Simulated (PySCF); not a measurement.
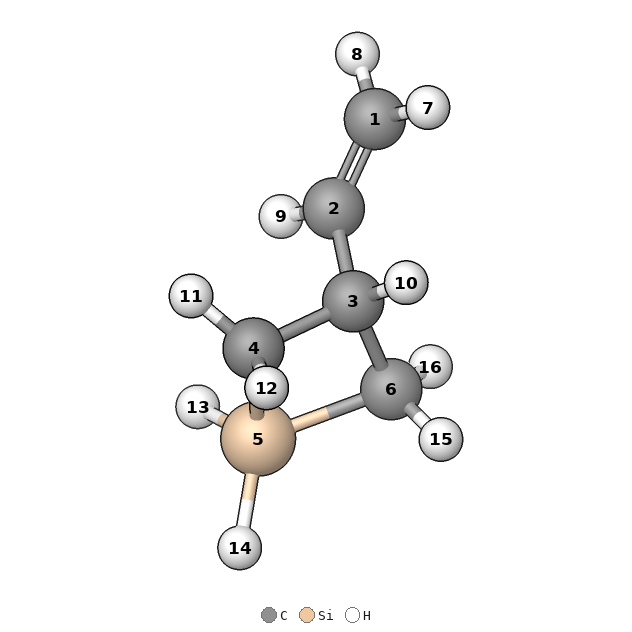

The atoms are numbered. Computed geometry: PBE0-D3(BJ)/def2-SVP optimisation. No frequency run is at hand to confirm it as a minimum.

What is the geometry at C3?

Answer. C3 has 4 neighbours (C2 at 1.50, C4 at 1.57, C6 at 1.57, H10 at 1.10 Å); the arrangement is tetrahedral.

How are the neighbours of atom 2 arranged?

Answer. C2 has 3 neighbours (C1 at 1.33, C3 at 1.50, H9 at 1.10 Å); the arrangement is trigonal planar.

What is the geometry at C1?

Answer. C1 has 3 neighbours (C2 at 1.33, H7 at 1.09, H8 at 1.09 Å); the arrangement is trigonal planar.

What is the dihedral angle C1–C2–C3–C6?

Answer. 124° in size, that is anticlinal.

The PBE0-D3(BJ)/def2-SVP geometry optimisation behind this (16 atoms in its input) took 61 s of wall time on one thread (processor not recorded).
